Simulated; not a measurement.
## Electronic structure of ClHOSn···CH4 in real space

The calculation's input:

```
crystal:
  periodic: [false, false, false]
  atoms:
    - { symbol: Sn, position_ang: [-1.13953, 0.137281, 0.5554] }
    - { symbol: H, position_ang: [1.56786, 0.200421, 1.702453] }
    - { symbol: C, position_ang: [2.201157, 0.043435, 0.804021] }
    - { symbol: H, position_ang: [1.905853, -0.897255, 0.30108] }
    - { symbol: H, position_ang: [2.060165, 0.888266, 0.104993] }
    - { symbol: H, position_ang: [3.258688, -0.010676, 1.130597] }
    - { symbol: Cl, position_ang: [-0.590658, 1.763781, -1.170361] }
    - { symbol: O, position_ang: [-0.724614, -1.495569, -0.606716] }
    - { symbol: H, position_ang: [-0.900021, -2.327485, -0.117266] }
basis:
  gaussian: { orbitals: def2-SVP }
hamiltonian:
  xc: blyp
  dispersion: d4
relax:
  f_tol: 0.03
  max_steps: 50
output:
  orbitals: {}
```

Command:

```sh
dft run input.yaml --threads 2 --pin off --max-ram 3072MiB --backend cpu --events-out ev --progress --plain --runs-dir out
```

The fields are those of the run's last geometry, not of the input's.

Core potentials replace the inner electrons of Sn.

All numbers below come from RKS BLYP-D4/def2-SVP.

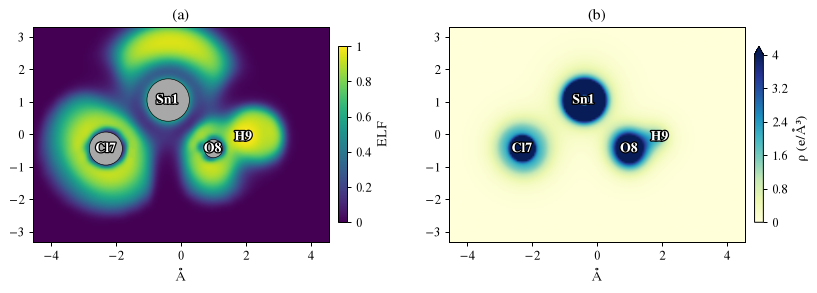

Figure 1. (a) electron localisation function; (b) electron density on the plane of atoms Cl7, Sn1 and O8. Grey discs cover the atomic cores in the ELF map.

Q: What do the fields say about this system?

A:
- Atoms in the plane: Sn, Cl, O and H.
- Sn–O (2.04 Å): ρ is about 0.64 e/Å³ halfway; the ELF peaks at about 0.85 in the valence shell of O, 0.6 Å from its nucleus, and drops to about 0.15 between the two atoms.
- Sn–Cl (2.43 Å): the density is about 0.46 e/Å³ at the midpoint; the ELF peaks at about 0.85 in the valence shell of Cl, 0.8 Å from its nucleus, and drops to about 0.15 between the two atoms.
- O–H (0.98 Å): ρ is about 3.5 e/Å³ halfway; the ELF climbs to about 1 towards the hydrogen, as it does in any bond to H (an ordinary covalent bond to hydrogen).
- The ELF also peaks beside Cl7 and O8, away from the bonds: lone-pair regions.

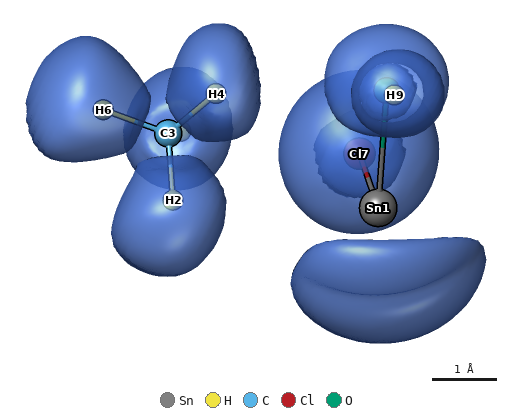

Figure 2. Isosurface of the ELF at 0.75 (blue), seen from one side. Core shells and regions of very low density are left out.

Q: What do the ELF domains correspond to?

A: At this value the surface marks out four regions around hydrogen nuclei, one lobe on Sn, pointing away from the bonds (lone pairs), one region wrapped around Cl (its valence shell) and one joined region spread over several atoms (H, O), in which their bonds and any lone pairs are merged. Along the contacts the grid gives the following. C3···Sn1 (3.51 Å): the ELF dips to about 0 between them.

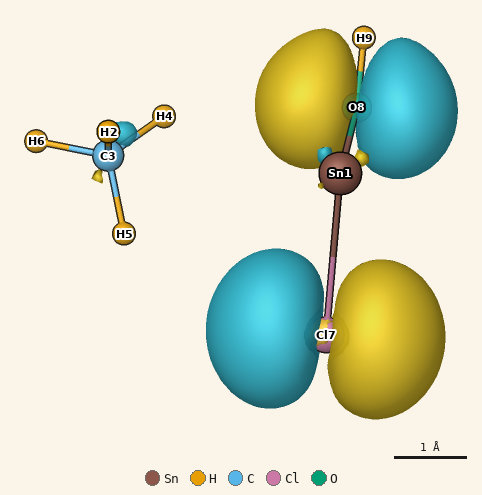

Figure 3. The HOMO−1 at ±0.1 Å⁻³ᐟ² (yellow and cyan are the two phases), seen at a tilt.

Q: Describe this orbital and give its energy.

A: Its weight (Hirshfeld) is mainly on Cl7 (about 50 %) and O8 (about 40 %); largely a combination of lone pairs on Cl7 and O8. Its energy is −6.57 eV.

Time and hardware: the BLYP-D4/def2-SVP relaxation behind this (9 atoms in its input) took 31 s (wall time) on 2 threads of Arm Neoverse N1, with a peak memory of 0.15 GiB. The host was shared, so the time is rough. The program was a development build.
